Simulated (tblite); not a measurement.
# Geometry relaxation, with input and output: C₄H₁₃N₃Si

The run: geometry relaxation of C₄H₁₃N₃Si. Method and program: GFN2-xTB geometry optimisation, gas phase (tblite 0.8.0).

It belongs to a series of runs on one base structure; here: H on C replaced by vinyl.

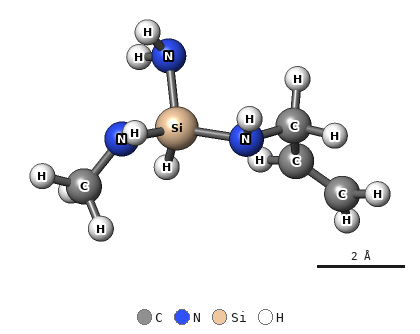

**Figure 1.** The input geometry (ball-and-stick view, seen at a tilt).

**Input**
```
{"job": {"kind": "relax", "xc": "GFN2-xTB", "basis": "xTB"}, "charge": 0, "multiplicity": 1}
C     -3.489600    -0.424300    -0.831700
C     -2.369000    -0.481100    -0.129400
C     -1.781900     0.787100     0.403900
N     -0.473100     1.085900    -0.080700
Si     0.762700    -0.124400     0.336100
N      0.827300    -0.403400     2.104600
N      2.380500     0.445000    -0.153800
C      3.020800    -0.328600    -1.163300
H     -3.973300    -1.305800    -1.242300
H     -3.971300     0.546900    -1.004500
H     -1.878300    -1.443500     0.071100
H     -1.886100     0.808600     1.510600
H     -2.470900     1.605900     0.046800
H     -0.163700     2.028600     0.182900
H      0.481000    -1.423900    -0.291100
H      1.155800    -1.387600     2.258900
H      1.609200     0.210400     2.478600
H      2.477100     1.459400    -0.230700
H      2.886200    -1.422000    -1.027300
H      4.126900    -0.162400    -1.038700
H      2.720900    -0.054300    -2.200500
```

The first line tells a small driver script what to run in tblite; the rest is the geometry in Å.

Launched with:
```bash
OMP_NUM_THREADS=1 python <driver script> task.json out
```

**Output**
```
step      E/eV     max force
  0    -698.59499    2.110
  1    -698.84911    1.000
  2    -698.92444    0.620
  3    -698.97222    0.401
  4    -698.99108    0.457
  5    -699.00608    0.349
  6    -699.02196    0.325
  7    -699.04414    0.442
  8    -699.05646    0.325
  9    -699.06681    0.280
 10    -699.07485    0.229
 11    -699.08306    0.265
 12    -699.08958    0.194
 13    -699.09336    0.115
 14    -699.09608    0.110
 15    -699.09901    0.179
 16    -699.10179    0.165
 17    -699.10396    0.101
 18    -699.10566    0.086
 19    -699.10753    0.156
 20    -699.10989    0.195
 21    -699.11227    0.152
 22    -699.11420    0.093
 23    -699.11597    0.097
 24    -699.11808    0.136
 25    -699.12051    0.163
 26    -699.12278    0.116
 27    -699.12456    0.110
 28    -699.12610    0.090
 29    -699.12779    0.114
 30    -699.12952    0.107
 31    -699.13105    0.086
 32    -699.13257    0.095
 33    -699.13436    0.116
 34    -699.13653    0.128
 35    -699.13874    0.169
 36    -699.14082    0.100
 37    -699.14264    0.098
 38    -699.14461    0.097
 39    -699.14626    0.097
 40    -699.14824    0.088
 41    -699.15000    0.087
 42    -699.15183    0.161
 43    -699.15333    0.212
 44    -699.15605    0.156
 45    -699.16050    0.147
 46    -699.16439    0.167
 47    -699.16881    0.289
 48    -699.17334    0.184
 49    -699.18124    0.344
 50    -699.19287    0.276
 51    -699.20053    0.470
 52    -699.20600    0.452
 53    -699.21148    0.681
 54    -699.22151    0.304
 55    -699.22774    0.234
 56    -699.24580    0.628
 57    -699.25211    0.254
 58    -699.25912    0.204
 59    -699.26826    0.438
 60    -699.27717    0.459
 61    -699.28394    0.410
 62    -699.29369    0.202
 63    -699.30104    0.176
 64    -699.30626    0.247
 65    -699.30857    0.108
 66    -699.31090    0.144
 67    -699.31308    0.095
 68    -699.31542    0.098
 69    -699.31773    0.124
 70    -699.31989    0.120
 71    -699.32192    0.105
 72    -699.32378    0.088
 73    -699.32541    0.088
 74    -699.32664    0.082
 75    -699.32762    0.080
 76    -699.32868    0.071
 77    -699.33003    0.077
 78    -699.33134    0.068
 79    -699.33235    0.071
 80    -699.33310    0.063
 81    -699.33382    0.059
 82    -699.33451    0.053
 83    -699.33507    0.044
 84    -699.33552    0.052
 85    -699.33609    0.063
 86    -699.33700    0.079
 87    -699.33838    0.084
 88    -699.34002    0.094
 89    -699.34159    0.084
 90    -699.34314    0.096
 91    -699.34504    0.125
 92    -699.34721    0.119
 93    -699.34932    0.094
 94    -699.35100    0.097
 95    -699.35262    0.105
 96    -699.35445    0.128
 97    -699.35671    0.140
 98    -699.35814    0.074
 99    -699.35946    0.064
100    -699.36028    0.062
101    -699.36155    0.067
102    -699.36276    0.096
103    -699.36421    0.121
104    -699.36530    0.099
105    -699.36630    0.092
106    -699.36743    0.069
107    -699.36850    0.062
108    -699.36952    0.094
109    -699.37045    0.071
110    -699.37146    0.054
111    -699.37243    0.067
112    -699.37326    0.073
113    -699.37407    0.082
114    -699.37515    0.106
115    -699.37660    0.105
116    -699.37802    0.093
117    -699.37950    0.085
118    -699.38096    0.105
119    -699.38277    0.127
120    -699.38451    0.116
121    -699.38588    0.091
122    -699.38684    0.071
123    -699.38780    0.091
124    -699.38862    0.064
125    -699.38931    0.064
126    -699.39015    0.063
127    -699.39097    0.056
128    -699.39179    0.064
129    -699.39230    0.109
130    -699.39306    0.060
131    -699.39369    0.046
132    -699.39453    0.045
133    -699.39490    0.048
134    -699.39567    0.059
135    -699.39625    0.059
136    -699.39689    0.053
137    -699.39721    0.070
138    -699.39761    0.062
139    -699.39789    0.058
140    -699.39822    0.042
141    -699.39862    0.041
142    -699.39951    0.059
143    -699.40048    0.064
144    -699.40140    0.063
145    -699.40207    0.049
146    -699.40254    0.040
147    -699.40305    0.058
148    -699.40358    0.052
149    -699.40413    0.048
150    -699.40471    0.044
151    -699.40509    0.042
152    -699.40570    0.048
153    -699.40640    0.073
154    -699.40728    0.092
155    -699.40823    0.103
156    -699.40909    0.086
157    -699.41011    0.060
158    -699.41093    0.046
159    -699.41129    0.043
160    -699.41178    0.051
161    -699.41209    0.047
162    -699.41232    0.035
163    -699.41251    0.030
164    -699.41273    0.034
165    -699.41297    0.039
166    -699.41323    0.036
167    -699.41354    0.038
168    -699.41385    0.032
169    -699.41406    0.033
170    -699.41419    0.032
171    -699.41431    0.020
172    -699.41438    0.019
173    -699.41445    0.015
174    -699.41448    0.015
175    -699.41453    0.012
176    -699.41458    0.014
177    -699.41465    0.015
178    -699.41472    0.019
179    -699.41479    0.019
180    -699.41486    0.016
181    -699.41492    0.018
182    -699.41499    0.016
183    -699.41505    0.023
184    -699.41511    0.016
185    -699.41518    0.015
186    -699.41524    0.018
187    -699.41532    0.019
188    -699.41540    0.022
189    -699.41547    0.018
190    -699.41553    0.015
191    -699.41558    0.013
192    -699.41562    0.015
193    -699.41567    0.017
194    -699.41573    0.021
195    -699.41580    0.023
196    -699.41587    0.025
197    -699.41595    0.025
198    -699.41604    0.029
199    -699.41612    0.022
200    -699.41618    0.015
201    -699.41621    0.010
202    -699.41623    0.009
```

**Trajectory as extended XYZ (Å, eV, eV/Å), 5 of the 203 frames kept, from step=0 to step=202**
```
21
Properties=species:S:1:pos:R:3:forces:R:3 step=0 energy=-698.59499
C    -3.4896   -0.4243   -0.8317   -0.1650   0.0510  -0.0720
C    -2.3690   -0.4811   -0.1294   -0.0900  -0.2840  -0.1570
C    -1.7819    0.7871    0.4039   -1.5230   1.0140   0.1580
N    -0.4731    1.0859   -0.0807    1.7750  -0.7430   0.4810
Si    0.7627   -0.1244    0.3361    0.2730   0.8100   0.2090
N     0.8273   -0.4034    2.1046    1.8460  -0.2180  -0.4060
N     2.3805    0.4450   -0.1538   -1.9070  -0.2430   0.8700
C     3.0208   -0.3286   -1.1633    1.6250  -0.0350  -0.6060
H    -3.9733   -1.3058   -1.2423    0.0890   0.2890   0.1320
H    -3.9713    0.5469   -1.0045    0.1520  -0.6640  -0.0480
H    -1.8783   -1.4435    0.0711   -0.2000   0.7010  -0.0300
H    -1.8861    0.8086    1.5106    0.3490  -0.2390  -0.1740
H    -2.4709    1.6059    0.0468    0.4890  -0.4050   0.2270
H    -0.1637    2.0286    0.1829   -0.4060  -0.4610  -0.1790
H     0.4810   -1.4239   -0.2911    0.0000   0.3100  -0.0060
H     1.1558   -1.3876    2.2589   -0.4660   1.2360   0.1290
H     1.6092    0.2104    2.4786   -1.2940  -0.9760  -0.2690
H     2.4771    1.4594   -0.2307    0.1700  -0.6460  -0.3400
H     2.8862   -1.4220   -1.0273   -0.2700   0.8090   0.0580
H     4.1269   -0.1624   -1.0387   -0.6610  -0.0850  -0.4490
H     2.7209   -0.0543   -2.2005    0.2150  -0.2220   0.4720
21
Properties=species:S:1:pos:R:3:forces:R:3 step=50 energy=-699.19287
C    -3.5262   -0.3161   -0.7793    0.0160   0.0030  -0.1200
C    -2.4759   -0.3502    0.0208   -0.1470  -0.0340  -0.0630
C    -1.7580    0.8578    0.5535   -0.0650  -0.1330  -0.0430
N    -0.3935    0.9338    0.0813    0.0840   0.1170   0.0580
Si    0.8100   -0.2716    0.2825   -0.0830  -0.0510   0.2300
N     0.7886   -0.6907    1.9701    0.1360   0.0700  -0.0350
N     2.2597    0.4535   -0.3236   -0.1450   0.0710   0.0360
C     3.2160   -0.2368   -1.1471    0.0140   0.0250  -0.0050
H    -4.0107   -1.2187   -1.1237    0.0610   0.0820   0.0310
H    -3.9469    0.6079   -1.1526    0.0420  -0.0550   0.1300
H    -2.0740   -1.3029    0.3451    0.0350   0.1640   0.0140
H    -1.7611    0.7767    1.6475    0.0450   0.0430   0.0660
H    -2.2889    1.7721    0.2691   -0.0060  -0.0960   0.0260
H    -0.2063    1.7558   -0.4655   -0.0190  -0.1380  -0.0990
H     0.5793   -1.5486   -0.3996   -0.0530  -0.0180  -0.0030
H     1.4163   -1.4161    2.2917   -0.1220   0.1650  -0.0450
H     0.7711    0.0675    2.6436    0.0220  -0.2180  -0.1680
H     2.1684    1.4115   -0.6211    0.0830   0.1140   0.0220
H     3.2293   -1.2875   -0.8844    0.0150  -0.1050   0.0960
H     4.2126    0.1780   -0.9994    0.1410   0.0250   0.0810
H     2.9814   -0.1587   -2.2094   -0.0540  -0.0300  -0.2090
21
Properties=species:S:1:pos:R:3:forces:R:3 step=101 energy=-699.36155
C    -3.5860   -0.1719   -0.6945    0.0030   0.0380   0.0230
C    -2.5235   -0.3420    0.0692    0.0050  -0.0030   0.0140
C    -1.7166    0.7706    0.6700   -0.0330   0.0210  -0.0090
N    -0.4588    0.9591   -0.0249   -0.0300  -0.0340   0.0430
Si    0.7666   -0.2436    0.1087    0.0220  -0.0020   0.0400
N     0.8057   -0.6637    1.7862    0.0520  -0.0420   0.0010
N     2.1626    0.5281   -0.5346    0.0270  -0.0370  -0.0090
C     3.3280   -0.2149   -0.9320   -0.0070   0.0140   0.0060
H    -4.1184   -0.9938   -1.1430    0.0240  -0.0100   0.0080
H    -3.9782    0.8120   -0.8947   -0.0350   0.0260  -0.0070
H    -2.1208   -1.3266    0.2608   -0.0160  -0.0010  -0.0300
H    -1.4776    0.5208    1.7059   -0.0200   0.0250  -0.0440
H    -2.2770    1.7119    0.6482   -0.0180  -0.0220  -0.0040
H    -0.6204    1.3167   -0.9550    0.0020  -0.0100   0.0090
H     0.5589   -1.5443   -0.5473   -0.0410  -0.0140   0.0030
H     1.5014   -1.3272    2.0857    0.0060  -0.0060  -0.0040
H     0.7422    0.0745    2.4697    0.0000   0.0260  -0.0430
H     2.0850    1.4195   -0.9953    0.0190  -0.0200  -0.0290
H     3.3184   -1.1683   -0.4093    0.0450   0.0120  -0.0030
H     4.2424    0.3203   -0.6646    0.0250   0.0240   0.0160
H     3.3571   -0.4202   -2.0095   -0.0290   0.0160   0.0180
21
Properties=species:S:1:pos:R:3:forces:R:3 step=152 energy=-699.40570
C    -3.8288    0.0314   -0.5919    0.0150   0.0080  -0.0100
C    -2.6656   -0.3186   -0.0755   -0.0080   0.0180  -0.0170
C    -1.7332    0.6254    0.6225   -0.0030   0.0000  -0.0130
N    -0.4838    0.7928   -0.0841    0.0320   0.0030   0.0350
Si    0.7977   -0.3462    0.0367    0.0090  -0.0270  -0.0040
N     0.9985   -0.6842    1.7177   -0.0230   0.0330   0.0000
N     2.1252    0.4799   -0.6931    0.0080  -0.0060   0.0130
C     3.4473   -0.0900   -0.7049   -0.0050   0.0290  -0.0190
H    -4.4669   -0.6664   -1.1073    0.0080  -0.0110  -0.0050
H    -4.1971    1.0422   -0.5134   -0.0170  -0.0090   0.0170
H    -2.2900   -1.3277   -0.1711   -0.0030  -0.0030  -0.0010
H    -1.4955    0.2306    1.6120    0.0150   0.0000  -0.0090
H    -2.2115    1.6060    0.7345   -0.0060  -0.0120   0.0220
H    -0.6404    1.1925   -0.9959   -0.0130   0.0210  -0.0300
H     0.5690   -1.6895   -0.5293   -0.0190  -0.0130  -0.0090
H     1.7751   -1.2642    1.9854    0.0250  -0.0400   0.0060
H     0.9289    0.0883    2.3605   -0.0090   0.0390  -0.0010
H     1.9578    1.0384   -1.5154   -0.0030   0.0020   0.0250
H     3.5722   -0.6964    0.1894    0.0070  -0.0050  -0.0240
H     4.2048    0.6982   -0.6969   -0.0090   0.0130  -0.0010
H     3.6275   -0.7253   -1.5804   -0.0020  -0.0380   0.0240
21
Properties=species:S:1:pos:R:3:forces:R:3 step=202 energy=-699.41623
C    -3.8737    0.0517   -0.5875    0.0040  -0.0030  -0.0030
C    -2.6565   -0.2957   -0.2143   -0.0050   0.0040  -0.0030
C    -1.7388    0.5575    0.6076    0.0000  -0.0010  -0.0030
N    -0.4729    0.7987   -0.0444    0.0030   0.0020   0.0010
Si    0.8082   -0.3405    0.0680    0.0010  -0.0010   0.0010
N     1.0303   -0.5992    1.7593   -0.0040  -0.0050  -0.0010
N     2.1209    0.4594   -0.7166   -0.0020   0.0040   0.0020
C     3.4496   -0.0935   -0.6902   -0.0050  -0.0030   0.0010
H    -4.4945   -0.5887   -1.1913   -0.0030  -0.0010  -0.0040
H    -4.3076    0.9931   -0.2913   -0.0050   0.0030   0.0010
H    -2.2265   -1.2389   -0.5223   -0.0010  -0.0030  -0.0010
H    -1.5180    0.0455    1.5463    0.0020   0.0030   0.0050
H    -2.2211    1.5161    0.8331   -0.0060   0.0000   0.0010
H    -0.6026    1.2693   -0.9267    0.0000   0.0000   0.0000
H     0.5536   -1.7026   -0.4417    0.0040   0.0020   0.0030
H     1.7456   -1.2425    2.0539    0.0080   0.0000   0.0030
H     1.0403    0.2151    2.3530    0.0050   0.0010   0.0030
H     1.9380    0.9302   -1.5889    0.0000   0.0010   0.0000
H     3.6281   -0.5174    0.2956   -0.0010  -0.0010   0.0040
H     4.1907    0.6880   -0.8711    0.0000   0.0000  -0.0020
H     3.5982   -0.8887   -1.4310    0.0040  -0.0030  -0.0080
```

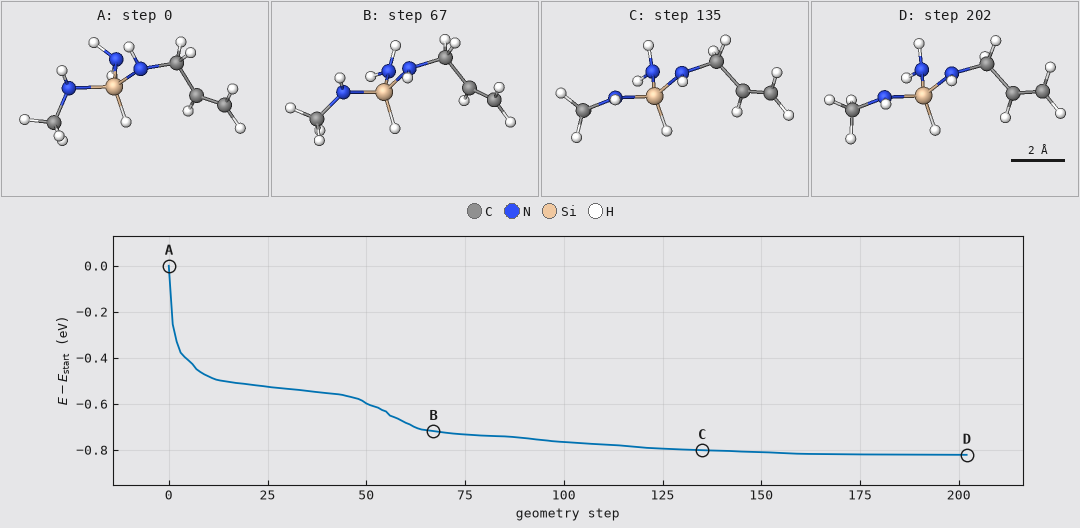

**Figure 2.** Frames of the relaxation (ball-and-stick view, seen at a tilt) above the curves, on which the letters mark them (steps are counted from 0).

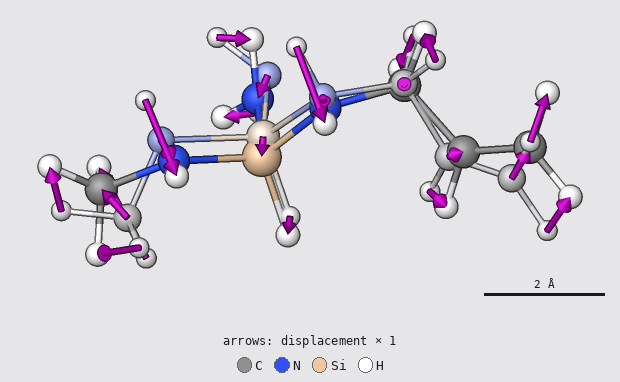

**Figure 3.** Start (faint) and end (solid) with the displacements as pink arrows, at true length (ball-and-stick view, seen at a tilt). The two geometries are laid on each other by the best rigid fit. The atom that moves furthest after the best rigid fit is H19 (1.79 Å). By element the largest moves are H 1.79 Å, C 0.71 Å, N 0.60 Å, Si 0.34 Å. Among the contacts that change: Si5–N6 1.792 → 1.725 Å, N4–Si5 1.779 → 1.718 Å, Si5–N7 1.784 → 1.726 Å, N6–H17 1.062 → 1.008 Å. Among the angles that change: Si5–N6–H17 106.5° → 117.2°, Si5–N6–H16 107.6° → 118.3°, N4–C3–H12 114.8° → 106.8°. Over 202 geometry steps the energy falls by 0.821 eV. Largest force component: 1.9 eV/Å at the start, 0.008 eV/Å at the end. (Atoms are counted from 1 in the order of the input.)

**Summary**

| quantity | value |
| --- | --- |
| outcome | converged |
| total energy | −699.4162 eV |
| hardware | 1 CPU thread, shared host |
| wall time | 1.8 s |
| peak memory | 0.18 GiB |

Hardware used: one thread of Arm Neoverse V1. The machine was shared with other jobs.
